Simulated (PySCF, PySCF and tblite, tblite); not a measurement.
# C₇H₉N: a scan of ring puckering, part 4 of 4

PySCF and tblite. Atoms count from 0. The steps go on from the part before.

### Step 18. Couplings, coordinate held at 22.4: B3LYP/6-31G*+pcJ-1

Job settings and geometry (Å):

```
{"job": {"kind": "j", "xc": "B3LYP", "basis": {"default": "6-31G*", "H": "pcJ-1"}, "nuclei": ["H"], "every": 2, "pop": false}, "charge": 0, "multiplicity": 1}
N      3.106487    -0.464350     2.321743
C      2.760156    -0.200100     1.260029
C      2.362353     0.127457    -0.049882
C      1.085564     0.179286    -0.436207
C     -0.069111    -0.099159     0.447679
C     -1.183271     0.969225     0.357748
C     -1.848764     0.125166    -0.734991
C     -1.093679    -1.086223    -0.176896
H      3.174924     0.338762    -0.732798
H      0.856384     0.439418    -1.460643
H      0.276549    -0.345669     1.454005
H     -0.871173     1.978246     0.091651
H     -1.772607     1.000919     1.269838
H     -1.515776     0.398535    -1.732500
H     -2.936106     0.075562    -0.726981
H     -1.656344    -1.605566     0.593319
H     -0.701819    -1.808437    -0.891599
```

What it wrote:

```text
coarse grid: 14248 points
cycle   1  E = -326.8437905955  dE =  1.111e+00  |g| = 5.255e-01  |ddm| = 3.850e+00
cycle   2  E = -326.6907835147  dE =  1.530e-01  |g| = 9.766e-01  |ddm| = 1.497e+00
cycle   3  E = -326.9068947894  dE = -2.161e-01  |g| = 2.162e-01  |ddm| = 1.039e+00
cycle   4  E = -326.9178028047  dE = -1.091e-02  |g| = 4.961e-02  |ddm| = 2.106e-01
cycle   5  E = -326.9183150948  dE = -5.123e-04  |g| = 1.750e-02  |ddm| = 6.621e-02
cycle   6  E = -326.9183865257  dE = -7.143e-05  |g| = 6.714e-03  |ddm| = 2.308e-02
cycle   7  E = -326.9183977177  dE = -1.119e-05  |g| = 1.624e-03  |ddm| = 6.617e-03
cycle   8  E = -326.9183983791  dE = -6.613e-07  |g| = 2.841e-04  |ddm| = 1.641e-03
final grid: 137800 points
cycle   9  E = -326.8572952022  dE = -5.008e-05  |g| = 6.792e-03  |ddm| = 3.476e-02
cycle  10  E = -326.8572882797  dE =  6.923e-06  |g| = 8.506e-03  |ddm| = 1.461e-02
cycle  11  E = -326.8573068387  dE = -1.856e-05  |g| = 1.820e-03  |ddm| = 9.095e-03
cycle  12  E = -326.8573076547  dE = -8.160e-07  |g| = 4.854e-04  |ddm| = 2.103e-03
cycle  13  E = -326.8573076949  dE = -4.020e-08  |g| = 2.298e-04  |ddm| = 5.312e-04
cycle  14  E = -326.8573077061  dE = -1.112e-08  |g| = 8.693e-05  |ddm| = 2.372e-04
cycle  15  E = -326.8573077078  dE = -1.720e-09  |g| = 1.386e-05  |ddm| = 7.516e-05
cycle  16  E = -326.8573077078  dE = -4.752e-11  |g| = 3.933e-06  |ddm| = 1.589e-05
converged SCF energy = -326.8573077078

Indirect spin-spin couplings (Hz)
  i      j    bonds     total        FC       PSO       DSO        SD
  8 H    9 H    3     12.306    12.601     0.043    -0.338         -
  8 H   10 H    4     -0.972    -0.339     1.063    -1.696         -
  8 H   12 H    5     -0.366     0.026     0.859    -1.251         -
  8 H   14 H    6     -0.151     0.170     0.759    -1.080         -
  8 H   15 H    5     -0.378     0.013     0.857    -1.248         -
  9 H   10 H    3     11.427    12.401     1.732    -2.706         -
  9 H   12 H    4     -0.759    -0.248     1.217    -1.727         -
  9 H   13 H    5      0.754    -0.020    -1.727     2.501         -
  9 H   14 H    5     -0.462    -0.148     0.797    -1.111         -
  9 H   15 H    4     -0.749    -0.239     1.215    -1.725         -
 10 H   11 H    3      0.673     1.115     1.082    -1.524         -
 10 H   12 H    3      8.644     8.440    -0.099     0.304         -
 10 H   13 H    4     -1.707    -1.009     1.485    -2.182         -
 10 H   14 H    4      3.450     3.989     1.269    -1.808         -
 10 H   15 H    3      8.473     8.266    -0.103     0.309         -
 10 H   16 H    3      0.669     1.107     1.073    -1.511         -
 11 H   12 H    2    -11.922   -11.510     1.938    -2.349         -
 11 H   13 H    3      8.807     8.747     0.120    -0.060         -
 11 H   14 H    3      0.801     1.342     1.197    -1.737         -
 11 H   15 H    4     -1.420    -0.713     1.511    -2.218         -
 11 H   16 H    4      5.596     6.196     1.397    -1.997         -
 12 H   13 H    3     11.348    12.218     1.843    -2.713         -
 12 H   14 H    3      9.078     9.051     0.178    -0.150         -
 12 H   16 H    4     -1.404    -0.697     1.510    -2.217         -
 13 H   14 H    2    -12.122   -11.721     1.984    -2.384         -
 13 H   15 H    3     11.366    12.237     1.843    -2.714         -
 13 H   16 H    3      8.809     8.749     0.121    -0.061         -
 14 H   15 H    3      9.051     9.026     0.183    -0.157         -
 14 H   16 H    3      0.790     1.334     1.201    -1.745         -
 15 H   16 H    2    -11.804   -11.387     1.944    -2.361         -
```

Run time: 37 s. Hardware: 1 thread of Arm Neoverse V1, shared host; peak memory 0.9 GiB.

This run: HOMO -7.28 eV, LUMO -1.19 eV; dipole 4.19 D.

### Step 19. Couplings, coordinate held at -22.8: B3LYP/6-31G*+pcJ-1

Job settings and geometry (Å):

```
{"job": {"kind": "j", "xc": "B3LYP", "basis": {"default": "6-31G*", "H": "pcJ-1"}, "nuclei": ["H"], "every": 2, "pop": false}, "charge": 0, "multiplicity": 1}
N      2.624222    -0.583915     2.714345
C      2.540853    -0.296457     1.606444
C      2.465138     0.057973     0.246383
C      1.310155     0.182987    -0.411954
C     -0.027807    -0.029871     0.182146
C     -1.083774     1.076839    -0.033234
C     -2.135141    -0.026675    -0.193849
C     -0.995180    -0.979000    -0.571260
H      3.419482     0.224810    -0.235936
H      1.326189     0.459339    -1.459041
H      0.051098    -0.302845     1.234832
H     -0.913357     1.617941    -0.961320
H     -1.217961     1.785820     0.780906
H     -2.915744     0.133538    -0.935102
H     -2.589039    -0.295091     0.756529
H     -1.051904    -2.002845    -0.208138
H     -0.800410    -0.982356    -1.641364
```

What it wrote:

```text
coarse grid: 14248 points
cycle   1  E = -326.8456726747  dE =  1.107e+00  |g| = 5.282e-01  |ddm| = 3.859e+00
cycle   2  E = -326.6904775538  dE =  1.552e-01  |g| = 9.821e-01  |ddm| = 1.503e+00
cycle   3  E = -326.9093950690  dE = -2.189e-01  |g| = 2.170e-01  |ddm| = 1.043e+00
cycle   4  E = -326.9204162903  dE = -1.102e-02  |g| = 4.959e-02  |ddm| = 2.130e-01
cycle   5  E = -326.9209308427  dE = -5.146e-04  |g| = 1.724e-02  |ddm| = 6.589e-02
cycle   6  E = -326.9210023675  dE = -7.152e-05  |g| = 5.935e-03  |ddm| = 2.202e-02
cycle   7  E = -326.9210108200  dE = -8.453e-06  |g| = 1.704e-03  |ddm| = 6.149e-03
final grid: 137800 points
cycle   8  E = -326.8600053006  dE = -4.505e-05  |g| = 7.224e-03  |ddm| = 3.020e-02
cycle   9  E = -326.8599972182  dE =  8.082e-06  |g| = 9.250e-03  |ddm| = 1.510e-02
cycle  10  E = -326.8600189390  dE = -2.172e-05  |g| = 1.148e-03  |ddm| = 8.605e-03
cycle  11  E = -326.8600192261  dE = -2.871e-07  |g| = 4.305e-04  |ddm| = 1.303e-03
cycle  12  E = -326.8600192655  dE = -3.946e-08  |g| = 1.622e-04  |ddm| = 4.886e-04
cycle  13  E = -326.8600192704  dE = -4.858e-09  |g| = 8.336e-05  |ddm| = 1.860e-04
cycle  14  E = -326.8600192720  dE = -1.639e-09  |g| = 1.649e-05  |ddm| = 8.780e-05
cycle  15  E = -326.8600192721  dE = -6.571e-11  |g| = 3.756e-06  |ddm| = 1.647e-05
converged SCF energy = -326.8600192721

Indirect spin-spin couplings (Hz)
  i      j    bonds     total        FC       PSO       DSO        SD
  8 H    9 H    3     12.172    12.484     0.090    -0.403         -
  8 H   10 H    4     -1.007    -0.377     1.036    -1.665         -
  8 H   12 H    5     -0.375    -0.068     0.630    -0.937         -
  8 H   13 H    6      0.220     0.505     0.689    -0.973         -
  8 H   14 H    6     -0.329    -0.015     0.738    -1.051         -
  8 H   15 H    5     -0.372    -0.066     0.628    -0.934         -
  9 H   10 H    3      9.860    10.827     1.729    -2.696         -
  9 H   11 H    4      0.226    -0.313    -1.016     1.556         -
  9 H   12 H    4     -0.495    -0.174     0.808    -1.129         -
  9 H   13 H    5     -0.378    -0.212     0.470    -0.636         -
  9 H   15 H    4     -0.494    -0.172     0.808    -1.130         -
  9 H   16 H    4      0.227    -0.309    -1.009     1.545         -
 10 H   11 H    3      9.445    10.223     1.759    -2.537         -
 10 H   12 H    3      8.001     7.827    -0.035     0.209         -
 10 H   13 H    4     -1.653    -0.999     1.430    -2.084         -
 10 H   15 H    3      7.873     7.695    -0.040     0.218         -
 10 H   16 H    3      9.227    10.001     1.751    -2.525         -
 11 H   12 H    2    -11.565   -11.166     1.930    -2.329         -
 11 H   13 H    3      8.886     8.846     0.162    -0.121         -
 11 H   14 H    3     11.072    11.946     1.847    -2.721         -
 11 H   15 H    4     -1.453    -0.747     1.515    -2.221         -
 12 H   13 H    3      0.636     1.191     1.211    -1.766         -
 12 H   14 H    3      8.617     8.581     0.170    -0.134         -
 12 H   15 H    4      4.969     5.564     1.375    -1.970         -
 12 H   16 H    4     -1.463    -0.758     1.516    -2.221         -
 13 H   14 H    2    -11.623   -11.169     2.042    -2.497         -
 13 H   15 H    3      0.638     1.195     1.215    -1.772         -
 13 H   16 H    3      8.880     8.840     0.165    -0.125         -
 14 H   15 H    3      8.632     8.595     0.170    -0.133         -
 14 H   16 H    3     11.063    11.937     1.846    -2.720         -
 15 H   16 H    2    -11.458   -11.054     1.935    -2.339         -
```

Run time: 39 s. Hardware: 1 thread of Arm Neoverse V1, shared host; peak memory 1 GiB.

Key values: HOMO -7.27 eV, LUMO -1.23 eV; dipole 4.10 D.

### Step 20. Couplings, coordinate held at 7.9: B3LYP/6-31G*+pcJ-1

Job settings and geometry (Å):

```
{"job": {"kind": "j", "xc": "B3LYP", "basis": {"default": "6-31G*", "H": "pcJ-1"}, "nuclei": ["H"], "every": 2, "pop": false}, "charge": 0, "multiplicity": 1}
N      2.991000    -0.501099     2.454858
C      2.716979    -0.229547     1.374119
C      2.408745     0.106377     0.042408
C      1.159542     0.175615    -0.422351
C     -0.058593    -0.086626     0.380277
C     -1.131955     1.021342     0.254031
C     -2.003773     0.086976    -0.596349
C     -1.043068    -1.071873    -0.295360
H      3.265723     0.308073    -0.587080
H      0.994042     0.440000    -1.458875
H      0.211742    -0.343933     1.405588
H     -0.796666     1.932199    -0.238568
H     -1.575751     1.283297     1.211298
H     -2.032348     0.361466    -1.648875
H     -3.024041    -0.048507    -0.244798
H     -1.445178    -1.802716     0.401798
H     -0.646834    -1.595646    -1.163637
```

What it wrote:

```text
coarse grid: 14248 points
cycle   1  E = -326.8440144670  dE =  1.093e+00  |g| = 5.278e-01  |ddm| = 3.868e+00
cycle   2  E = -326.6913313487  dE =  1.527e-01  |g| = 9.768e-01  |ddm| = 1.499e+00
cycle   3  E = -326.9075432142  dE = -2.162e-01  |g| = 2.185e-01  |ddm| = 1.041e+00
cycle   4  E = -326.9187026108  dE = -1.116e-02  |g| = 4.938e-02  |ddm| = 2.124e-01
cycle   5  E = -326.9192143660  dE = -5.118e-04  |g| = 1.713e-02  |ddm| = 6.550e-02
cycle   6  E = -326.9192832014  dE = -6.884e-05  |g| = 6.448e-03  |ddm| = 2.262e-02
cycle   7  E = -326.9192934201  dE = -1.022e-05  |g| = 1.659e-03  |ddm| = 6.455e-03
cycle   8  E = -326.9192941143  dE = -6.943e-07  |g| = 2.834e-04  |ddm| = 1.648e-03
final grid: 137800 points
cycle   9  E = -326.8583001660  dE = -4.406e-05  |g| = 6.731e-03  |ddm| = 3.161e-02
cycle  10  E = -326.8582940418  dE =  6.124e-06  |g| = 8.285e-03  |ddm| = 1.416e-02
cycle  11  E = -326.8583117354  dE = -1.769e-05  |g| = 1.713e-03  |ddm| = 8.733e-03
cycle  12  E = -326.8583124337  dE = -6.983e-07  |g| = 4.974e-04  |ddm| = 1.995e-03
cycle  13  E = -326.8583124788  dE = -4.503e-08  |g| = 2.087e-04  |ddm| = 5.256e-04
cycle  14  E = -326.8583124879  dE = -9.149e-09  |g| = 8.383e-05  |ddm| = 2.210e-04
cycle  15  E = -326.8583124895  dE = -1.617e-09  |g| = 1.372e-05  |ddm| = 7.222e-05
cycle  16  E = -326.8583124896  dE = -4.638e-11  |g| = 3.795e-06  |ddm| = 1.570e-05
converged SCF energy = -326.8583124896

Indirect spin-spin couplings (Hz)
  i      j    bonds     total        FC       PSO       DSO        SD
  8 H    9 H    3     12.095    12.398     0.071    -0.374         -
  8 H   10 H    4     -0.977    -0.345     1.058    -1.690         -
  8 H   12 H    5     -0.462    -0.093     0.789    -1.158         -
  8 H   14 H    6     -0.224     0.103     0.771    -1.098         -
  8 H   15 H    5     -0.463    -0.094     0.790    -1.158         -
  9 H   10 H    3     11.041    12.011     1.741    -2.711         -
  9 H   11 H    4      0.160    -0.272    -0.730     1.162         -
  9 H   12 H    4     -0.659    -0.186     1.133    -1.606         -
  9 H   13 H    5      0.400     0.048    -0.761     1.113         -
  9 H   14 H    5     -0.374    -0.000     0.894    -1.268         -
  9 H   15 H    4     -0.660    -0.186     1.133    -1.606         -
  9 H   16 H    4      0.156    -0.276    -0.730     1.162         -
 10 H   11 H    3      3.149     3.695     1.310    -1.856         -
 10 H   12 H    3     10.649    10.377    -0.193     0.464         -
 10 H   13 H    4     -1.843    -1.133     1.503    -2.213         -
 10 H   14 H    4      1.061     1.468     0.899    -1.307         -
 10 H   15 H    3     10.646    10.375    -0.193     0.465         -
 10 H   16 H    3      3.139     3.685     1.309    -1.855         -
 11 H   12 H    2    -13.852   -13.465     1.914    -2.301         -
 11 H   13 H    3     11.818    11.679     0.011     0.129         -
 11 H   14 H    3      3.883     4.528     1.409    -2.054         -
 11 H   15 H    4     -1.751    -1.008     1.559    -2.301         -
 11 H   16 H    4      1.786     2.256     1.026    -1.496         -
 12 H   13 H    3      8.651     9.433     1.675    -2.457         -
 12 H   14 H    3     11.832    11.726     0.069     0.037         -
 12 H   15 H    4     -0.216    -0.004     0.408    -0.620         -
 12 H   16 H    4     -1.746    -1.004     1.558    -2.300         -
 13 H   14 H    2    -13.577   -13.156     2.008    -2.430         -
 13 H   15 H    3      8.653     9.435     1.674    -2.457         -
 13 H   16 H    3     11.802    11.663     0.011     0.128         -
 14 H   15 H    3     11.843    11.736     0.068     0.039         -
 14 H   16 H    3      3.876     4.521     1.409    -2.054         -
 15 H   16 H    2    -13.843   -13.457     1.914    -2.300         -
```

Run time: 39 s. Hardware: 1 thread of Arm Neoverse V1, shared host; peak memory 0.87 GiB.

This run: HOMO -7.28 eV, LUMO -1.18 eV; dipole 4.17 D.

### Step 21. Couplings, coordinate held at 34.2: B3LYP/6-31G*+pcJ-1

Job settings and geometry (Å):

```
{"job": {"kind": "j", "xc": "B3LYP", "basis": {"default": "6-31G*", "H": "pcJ-1"}, "nuclei": ["H"], "every": 2, "pop": false}, "charge": 0, "multiplicity": 1}
N      3.122440    -0.458046     2.263013
C      2.762498    -0.194325     1.205625
C      2.347640     0.134611    -0.098484
C      1.065367     0.197057    -0.468541
C     -0.056659    -0.078261     0.447824
C     -1.232171     0.919292     0.420895
C     -1.735445     0.144633    -0.799695
C     -1.155674    -1.084144    -0.101133
H      3.150964     0.340657    -0.793613
H      0.838882     0.463424    -1.490636
H      0.335055    -0.319396     1.440478
H     -0.985843     1.975454     0.293641
H     -1.876552     0.794637     1.283440
H     -1.215803     0.401594    -1.713522
H     -2.810586     0.150129    -0.987940
H     -1.780937    -1.446974     0.704470
H     -0.804689    -1.912984    -0.715758
```

What it wrote:

```text
coarse grid: 14248 points
cycle   1  E = -326.8339099581  dE =  1.134e+00  |g| = 5.218e-01  |ddm| = 3.850e+00
cycle   2  E = -326.6794647300  dE =  1.544e-01  |g| = 9.776e-01  |ddm| = 1.498e+00
cycle   3  E = -326.8963123216  dE = -2.168e-01  |g| = 2.126e-01  |ddm| = 1.039e+00
cycle   4  E = -326.9068403068  dE = -1.053e-02  |g| = 5.018e-02  |ddm| = 2.087e-01
cycle   5  E = -326.9073622347  dE = -5.219e-04  |g| = 1.780e-02  |ddm| = 6.674e-02
cycle   6  E = -326.9074363272  dE = -7.409e-05  |g| = 6.775e-03  |ddm| = 2.341e-02
cycle   7  E = -326.9074477422  dE = -1.142e-05  |g| = 1.663e-03  |ddm| = 6.693e-03
cycle   8  E = -326.9074484324  dE = -6.902e-07  |g| = 3.022e-04  |ddm| = 1.687e-03
final grid: 137800 points
cycle   9  E = -326.8464514758  dE = -4.706e-05  |g| = 6.830e-03  |ddm| = 2.974e-02
cycle  10  E = -326.8464439800  dE =  7.496e-06  |g| = 8.665e-03  |ddm| = 1.472e-02
cycle  11  E = -326.8464631585  dE = -1.918e-05  |g| = 1.836e-03  |ddm| = 9.268e-03
cycle  12  E = -326.8464639971  dE = -8.386e-07  |g| = 4.824e-04  |ddm| = 2.124e-03
cycle  13  E = -326.8464640368  dE = -3.973e-08  |g| = 2.306e-04  |ddm| = 5.303e-04
cycle  14  E = -326.8464640479  dE = -1.112e-08  |g| = 8.866e-05  |ddm| = 2.392e-04
cycle  15  E = -326.8464640497  dE = -1.777e-09  |g| = 1.433e-05  |ddm| = 7.709e-05
cycle  16  E = -326.8464640498  dE = -5.207e-11  |g| = 4.202e-06  |ddm| = 1.663e-05
converged SCF energy = -326.8464640498

Indirect spin-spin couplings (Hz)
  i      j    bonds     total        FC       PSO       DSO        SD
  8 H    9 H    3     12.378    12.657     0.015    -0.294         -
  8 H   10 H    4     -0.830    -0.191     1.068    -1.707         -
  8 H   12 H    5     -0.209     0.195     0.888    -1.292         -
  8 H   14 H    6     -0.160     0.153     0.744    -1.057         -
  8 H   15 H    5     -0.280     0.118     0.876    -1.275         -
  9 H   10 H    3     11.809    12.790     1.718    -2.700         -
  9 H   12 H    4     -0.904    -0.378     1.243    -1.769         -
  9 H   13 H    5      0.722    -0.335    -2.386     3.444         -
  9 H   14 H    5     -0.482    -0.220     0.721    -0.982         -
  9 H   15 H    4     -0.828    -0.306     1.227    -1.749         -
 10 H   11 H    3     -0.087     0.297     0.945    -1.329         -
 10 H   12 H    3      7.023     6.865    -0.036     0.194         -
 10 H   13 H    4     -1.069    -0.387     1.454    -2.136         -
 10 H   14 H    4      6.028     6.618     1.441    -2.031         -
 10 H   15 H    3      6.151     5.986    -0.047     0.212         -
 10 H   16 H    3     -0.053     0.308     0.907    -1.268         -
 11 H   12 H    2    -10.009    -9.589     1.935    -2.354         -
 11 H   13 H    3      6.037     6.070     0.257    -0.290         -
 11 H   14 H    3     -0.184     0.292     1.050    -1.527         -
 11 H   15 H    4     -0.272     0.395     1.462    -2.128         -
 11 H   16 H    4      9.359    10.009     1.569    -2.219         -
 12 H   13 H    3     11.818    12.737     1.927    -2.847         -
 12 H   14 H    3      6.424     6.480     0.300    -0.356         -
 12 H   15 H    4      0.594     0.104    -0.986     1.476         -
 13 H   14 H    2    -10.615   -10.241     1.948    -2.322         -
 13 H   15 H    3     11.898    12.823     1.927    -2.852         -
 13 H   16 H    3      6.121     6.146     0.246    -0.271         -
 14 H   15 H    3      6.324     6.387     0.325    -0.388         -
 14 H   16 H    3     -0.227     0.269     1.082    -1.579         -
 15 H   16 H    2     -9.031    -8.561     1.985    -2.455         -
```

It took 36 s on 1 thread of Arm Neoverse V1, shared host; peak memory 0.9 GiB.

In short: HOMO -7.26 eV, LUMO -1.27 eV; dipole 4.14 D.

### Step 22. The scan in numbers

Job settings and geometry (Å):

```
{"job": {"smiles": "N#C/C=C\\C1CCC1", "charge": 0, "mult": 1, "motion": "ring puckering", "what": "4-membered ring", "atoms": [4, 5, 6, 7], "ring": [4, 5, 6, 7], "study": "scan", "drives": [{"terms": [["t", [4, 5, 6, 7], 1]], "values": [-40, -32, -24, -16, -8, 0, 8, 16, 24, 32, 40]}], "seed": 712, "jobs": [{"kind": "nmr", "xc": "PBE0", "basis": "pcSseg-1", "every": 1}, {"kind": "j", "xc": "B3LYP", "basis": {"default": "6-31G*", "H": "pcJ-1"}, "nuclei": ["H"], "every": 2}], "xc": "PBE0", "basis": "pcSseg-1", "kind": "scan"}, "charge": 0, "multiplicity": 1}
N      2.760865    -0.553477     2.636239
C      2.611972    -0.271372     1.533889
C      2.456071     0.076463     0.178954
C      1.265714     0.177815    -0.417049
C     -0.036467    -0.054476     0.247965
C     -1.093582     1.062480     0.079995
C     -2.128412     0.013011    -0.347484
C     -1.003971    -1.024046    -0.470952
H      3.380026     0.258827    -0.354253
H      1.220729     0.449628    -1.464431
H      0.113150    -0.323796     1.294703
H     -0.839623     1.759291    -0.716920
H     -1.319956     1.625254     0.982234
H     -2.677090     0.231051    -1.261163
H     -2.838808    -0.225603     0.440705
H     -1.165800    -1.974483     0.031511
H     -0.711816    -1.214538    -1.502206
```

What it wrote:

```text
coordinate    xTB      DFT (kcal/mol)
   -34.90    6.852    5.035
   -29.20    2.976    1.492
   -22.80    0.848    0.000
   -15.70    0.049    0.032
    -8.10    0.000    0.747
    -0.10    0.127    1.246
     7.90    0.178    1.110
    15.60    0.436    0.795
    22.40    1.559    1.238
    28.60    4.162    3.356
    34.20    8.621    7.607
```

Shieldings (ppm) of atoms that vary much, hydrogens weighed ten times:

```csv
coordinate (°),DFT energy (kcal/mol),C7,C4,C6,C5,H9
-34.9,5.04,149.4,139.0,161.8,152.8,25.04
-29.2,1.49,152.7,142.2,163.7,154.1,25.05
-22.8,0.00,155.7,145.3,166.1,156.1,25.05
-15.7,0.03,158.2,147.9,168.4,158.2,25.02
-8.1,0.75,160.1,149.7,170.1,160.1,24.96
-0.1,1.25,161.0,150.1,170.5,161.0,24.86
7.9,1.11,160.8,149.2,169.6,160.8,24.73
15.6,0.80,159.4,147.3,167.6,159.6,24.59
22.4,1.24,157.2,145.1,165.4,157.8,24.46
28.6,3.36,154.3,143.4,163.7,156.0,24.37
34.2,7.61,150.8,141.8,162.7,154.7,24.34
```

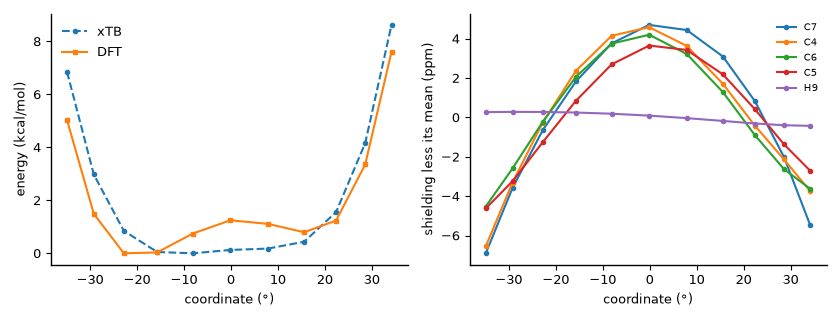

Energy and shieldings along the coordinate.

Couplings (Hz) that vary most:

```csv
coordinate (°),H13–H15,H12–H13,H14–H16,H11–H14,H10–H11,H10–H16
-34.9,-0.3,-0.3,11.3,11.2,9.8,8.2
-22.8,0.6,0.6,11.1,11.1,9.4,9.2
-8.1,3.8,3.8,8.5,8.5,7.1,7.1
7.9,8.7,8.7,3.9,3.9,3.1,3.1
22.4,11.4,11.3,0.8,0.8,0.7,0.7
34.2,11.9,11.8,-0.2,-0.2,-0.1,-0.1
```

### Step 23. Results

The summary covers parts 1 to 4.

```
                   quantity                        value
energy range along the scan  DFT 7.61, xTB 8.62 kcal/mol
             range of σ(C7)           149.4 to 161.0 ppm
```

What this shows: The coupling H13–H15 swings from -0.3 to 11.9 Hz along the coordinate. The DFT energy changes by 7.61 kcal/mol over the points computed, against kT of 0.59 kcal/mol at 298 K.
